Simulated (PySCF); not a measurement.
# AlH₄O₃Si (SMILES [OH][Al]([OH])[O][SiH2]) (doublet): what the fields show

Input file:

```
{"job": {"kind": "epr", "basis": "pcH-1"}, "charge": 0, "multiplicity": 2}
O     -1.345982     0.220438     1.870221
Al    -0.044092     0.519244     0.832963
O      1.112608     1.680805     1.258496
O      0.057640    -0.361658    -0.606650
Si     0.279180    -1.150832    -2.032395
H     -1.463698     0.681389     2.701980
H      1.880915     1.915754     0.737364
H      0.388757    -2.630059    -1.798352
H     -0.865778    -0.875490    -2.964013
```

Run with:

```sh
OMP_NUM_THREADS=1 python cluster_run.py task.json out
```

Geometry: PBE0-D3(BJ)/def2-SVP.

All numbers below come from PySCF 2.14.0, density-fitted response routines, UKS B3LYP, pcH-1 on Al H O Si, non-relativistic, mean-field spin-orbit, GIAO.

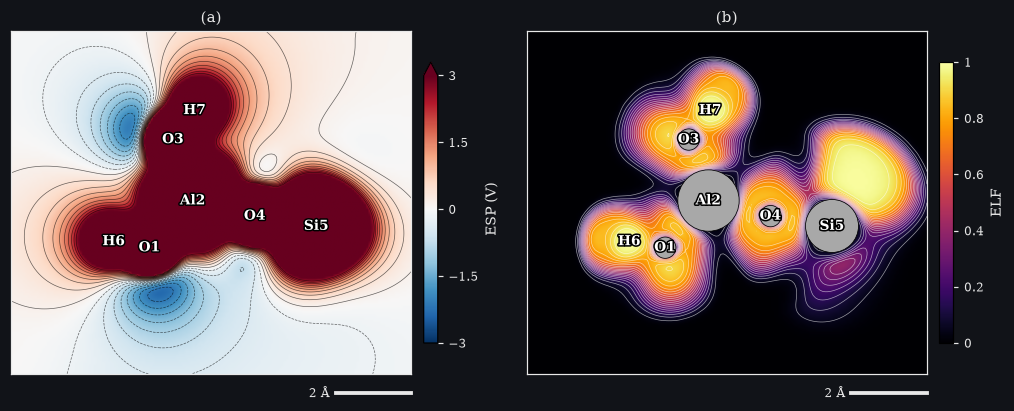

Figure 1. (a) electrostatic potential; (b) ELF on the plane of atoms Al2, O3 and H7. Grey discs cover the atomic cores in the ELF map.

What do the fields say about this system?

Answer. Atoms in the plane: O, Al, Si and H. Si–O (1.64 Å): the ELF peaks at about 0.85 between the atoms: a shared but strongly polarised pair. Al–O (1.69 Å): the ELF peaks at about 0.85 in the valence shell of O, 0.6 Å from its nucleus, and is about 0.40 at the midpoint. O–H (0.96 Å): the ELF climbs to about 1 towards the hydrogen, as it does in any bond to H: an ordinary covalent bond to hydrogen. The ELF also peaks beside O1, O4, Si5 and O3, away from the bonds: non-bonding electrons, paired or unpaired. In this plane, outside the dense part of the molecule, the potential is most negative (−2.3 V) near O1.

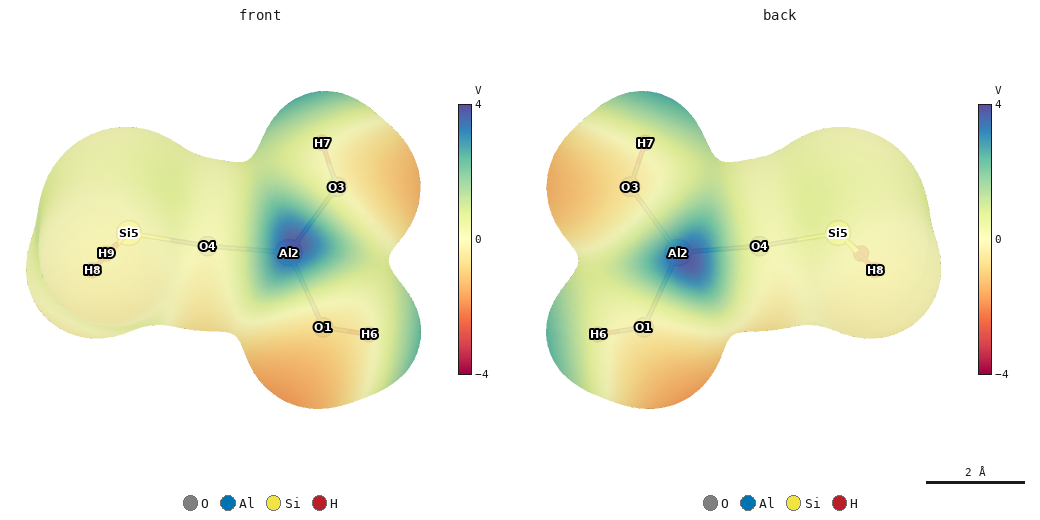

Figure 2. The electrostatic potential painted on the density surface at 0.002 e/bohr³, seen from the front and from behind; red is negative and blue positive.

Describe the electrostatic potential map.

Answer. The most negative region (about −1.7 V, or −39 kcal/mol for a unit charge) lies over O1, the most positive (about +3.6 V, or +83 kcal/mol for a unit charge) over Al2. O1 is a likely acceptor of a hydrogen bond.

Cost: the PySCF run behind this (9 atoms in its input) took 25 s (wall time) on one thread of Intel Xeon 6975P-C, with a peak memory of 0.64 GiB. The host was shared with other jobs, which can slow a run.
